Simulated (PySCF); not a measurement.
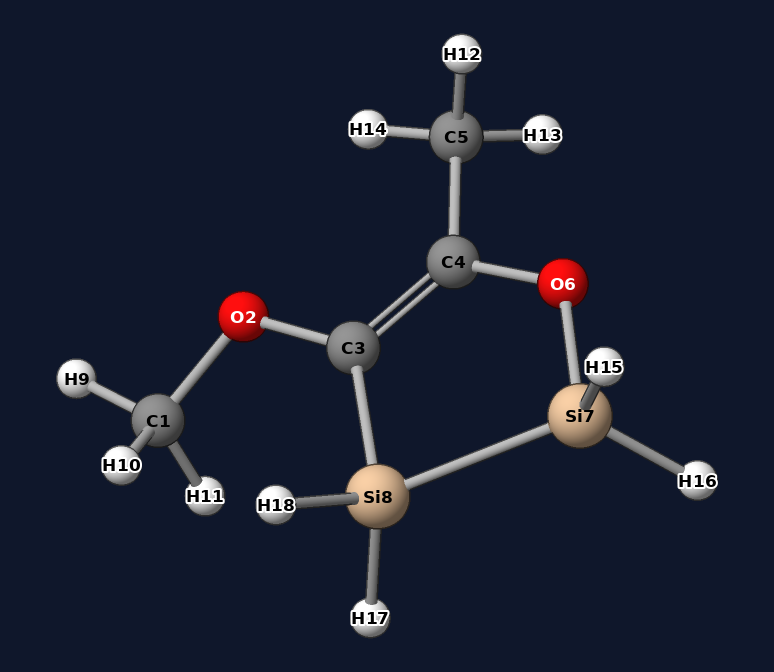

The questions are on isotropic NMR shieldings of the H atoms. The computed structure is the end point of a GFN2-xTB optimisation. No frequency run is at hand to confirm it as a minimum. Level of theory: GIAO PBE0/pcSseg-1 NMR shielding, non-relativistic, gas phase (PySCF 2.14.0).

> Which H atom is the most shielded (lowest chemical shift)?

H13 (30.15 ppm).

> Which H atom is the least shielded (highest chemical shift)?

H16 (26.39 ppm).

> How wide is the range of H shifts?

3.76 ppm.

Give the isotropic NMR shieldings of the H atoms atom by atom.

| atom | σ (ppm) |
| --- | --- |
| H9 | 27.66 |
| H10 | 27.77 |
| H11 | 27.88 |
| H12 | 30.12 |
| H13 | 30.15 |
| H14 | 29.06 |
| H15 | 26.42 |
| H16 | 26.39 |
| H17 | 27.11 |
| H18 | 26.97 |

The geometry is semi-empirical. Around Si such bond lengths and angles can be off by a tenth of an ångström or more and by several degrees, and values that hang on the shape move with them.

Timing: the PBE0/pcSseg-1 NMR shielding run behind this (18 atoms in its input) needed 81 s on one thread of Arm Neoverse N1, with a peak memory of 0.9 GiB. The host was shared, so the time is rough.
